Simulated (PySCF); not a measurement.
## C$_{2}$H$_{12}$O$_{2}$Si$_{4}$: NMR shielding calculation

The run: NMR shielding calculation of C$_{2}$H$_{12}$O$_{2}$Si$_{4}$. Method and program: GIAO PBE0/pcSseg-1 NMR shielding, non-relativistic, gas phase (PySCF 2.14.0).

The geometry comes from this level: GFN2-xTB. It belongs to a series of runs on one base structure; here: constitutional isomer. Figures and captions count atoms from 1; the log counts them from 0 in places.

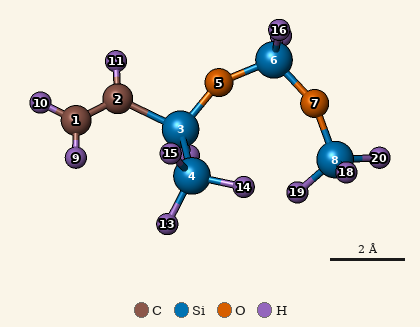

Figure 1. The structure (ball-and-stick view, seen at a tilt; atoms are numbered from 1 in the order of the input).

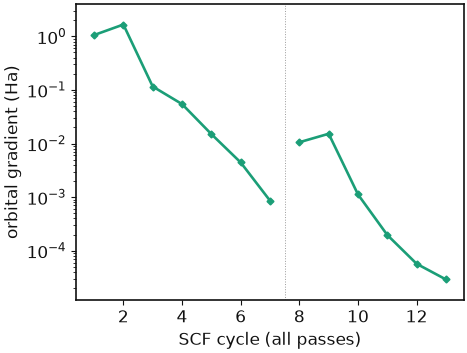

Figure 2. Convergence of the self-consistent field: orbital gradient against the SCF cycle. The dotted line marks the change from a coarse to the final integration grid. The first 7 cycles use a coarse grid, the final grid takes over at cycle 8, and the field converges after 13 cycles in all.

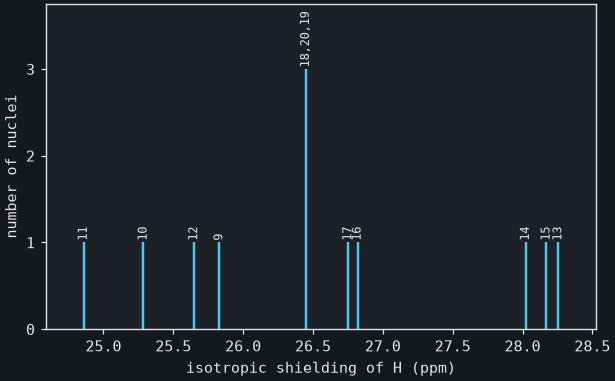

Figure 3. Isotropic shieldings of the hydrogen nuclei in this fixed geometry, labelled by atom number; shielding grows to the right, so chemical shift grows to the left. The least shielded is H11 (24.9 ppm), the most shielded H13 (28.3 ppm).

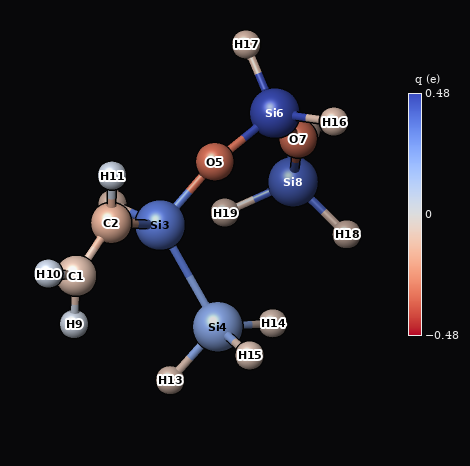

Figure 4. Hirshfeld charges, as the colour of each atom (ball-and-stick view, seen at a tilt; atoms are numbered from 1 in the order of the input). By element: C −0.14 to −0.09, Si +0.21 to +0.46, O −0.30 and H −0.09 to +0.05 e.

The input that produced these results follows, with the program's output.

## The input
```
{"job": {"kind": "nmr", "xc": "PBE0", "basis": "pcSseg-1"}, "charge": 0, "multiplicity": 1}
C     -3.464293     1.439993    -0.384894
C     -2.211110     1.695701    -0.044009
Si    -0.748254     0.590642    -0.498763
Si    -1.207984    -1.662846    -0.333380
O      0.401670     1.012097     0.584708
Si     1.891476     0.909737     1.187862
O      2.738641    -0.225946     0.408854
Si     3.069854    -1.286849    -0.764594
H     -3.722917     0.559914    -0.953001
H     -4.288676     2.085492    -0.121158
H     -2.007834     2.590895     0.533425
H     -0.237096     1.034446    -1.811808
H     -1.969306    -2.121856    -1.505126
H     -0.028326    -2.533599    -0.256583
H     -2.043252    -2.010557     0.826957
H      1.761693     0.459245     2.564513
H      2.551315     2.183571     0.943688
H      2.882537    -2.613973    -0.180310
H      2.163780    -1.067429    -1.894405
H      4.462933    -1.027999    -1.124405
```

The first line tells a small driver script what to run in PySCF; the rest is the geometry in Å.

Launch command:
```bash
OMP_NUM_THREADS=1 python <driver script> task.json out
```

## What the program printed
```
coarse grid: 18280 points
cycle   1  E = -1390.8846539255  dE =  7.226e-01  |g| = 1.057e+00  |ddm| = 4.094e+00
cycle   2  E = -1390.5664845565  dE =  3.182e-01  |g| = 1.663e+00  |ddm| = 2.212e+00
cycle   3  E = -1391.0799445055  dE = -5.135e-01  |g| = 1.159e-01  |ddm| = 1.617e+00
cycle   4  E = -1391.0823569070  dE = -2.412e-03  |g| = 5.442e-02  |ddm| = 1.685e-01
cycle   5  E = -1391.0830763764  dE = -7.195e-04  |g| = 1.498e-02  |ddm| = 5.596e-02
cycle   6  E = -1391.0831186246  dE = -4.225e-05  |g| = 4.429e-03  |ddm| = 1.351e-02
cycle   7  E = -1391.0831229974  dE = -4.373e-06  |g| = 8.566e-04  |ddm| = 4.791e-03
final grid: 157000 points
cycle   8  E = -1391.1491232290  dE = -1.810e-05  |g| = 1.056e-02  |ddm| = 2.193e-02
cycle   9  E = -1391.1491013405  dE =  2.189e-05  |g| = 1.520e-02  |ddm| = 1.819e-02
cycle  10  E = -1391.1491438833  dE = -4.254e-05  |g| = 1.118e-03  |ddm| = 1.141e-02
cycle  11  E = -1391.1491441521  dE = -2.688e-07  |g| = 1.955e-04  |ddm| = 1.125e-03
cycle  12  E = -1391.1491441610  dE = -8.905e-09  |g| = 5.678e-05  |ddm| = 2.285e-04
cycle  13  E = -1391.1491441616  dE = -5.462e-10  |g| = 2.897e-05  |ddm| = 6.961e-05
converged SCF energy = -1391.1491441616

GIAO shielding tensors (ppm)
atom      isotropic    diamagn.    paramagn.     s11        s22        s33       span
  0 C       45.573     253.724    -208.152    -81.329     48.966    169.082    250.411
  1 C       36.554     263.036    -226.482    -80.126     34.807    154.981    235.107
  2 Si     367.600     883.048    -515.448    311.259    363.281    428.261    117.001
  3 Si     469.838     883.856    -414.018    449.249    478.203    482.062     32.813
  4 O      275.541     403.469    -127.927    216.238    247.293    363.093    146.855
  5 Si     396.291     881.758    -485.467    391.693    395.854    401.326      9.633
  6 O      294.970     402.462    -107.492    238.934    274.624    371.353    132.418
  7 Si     392.237     880.208    -487.971    358.060    365.214    453.436     95.376
  8 H       25.829      31.934      -6.105     21.999     25.131     30.357      8.359
  9 H       25.286      27.173      -1.887     22.139     24.852     28.868      6.729
 10 H       24.858      31.391      -6.533     22.000     24.735     27.838      5.838
 11 H       25.648      31.959      -6.311     22.626     24.939     29.379      6.753
 12 H       28.255      31.019      -2.763     25.166     25.900     33.700      8.534
 13 H       28.022      32.951      -4.928     24.045     27.039     32.983      8.939
 14 H       28.171      31.498      -3.327     25.234     25.900     33.380      8.146
 15 H       26.818      30.742      -3.924     23.260     24.723     32.473      9.213
 16 H       26.751      29.501      -2.750     22.839     24.718     32.696      9.857
 17 H       26.431      30.247      -3.815     23.545     24.715     31.034      7.488
 18 H       26.459      32.187      -5.729     23.117     26.433     29.826      6.710
 19 H       26.454      28.026      -1.572     22.839     24.670     31.853      9.014
```

## Results in brief

- outcome: converged
- total energy: −1391.149144 hartree
- HOMO: −7.77 eV
- LUMO: −0.56 eV
- dipole moment: 0.66 D
- isotropic shielding, C: 36.6 to 45.6 ppm
- isotropic shielding, Si: 367.6 to 469.8 ppm
- isotropic shielding, O: 275.5 to 295.0 ppm
- isotropic shielding, H: 24.9 to 28.3 ppm
- hardware: 1 CPU thread, shared host
- wall time: 44 s
- peak memory: 1.1 GiB

Hardware: one thread of Arm Neoverse V2. The machine was shared with other jobs.
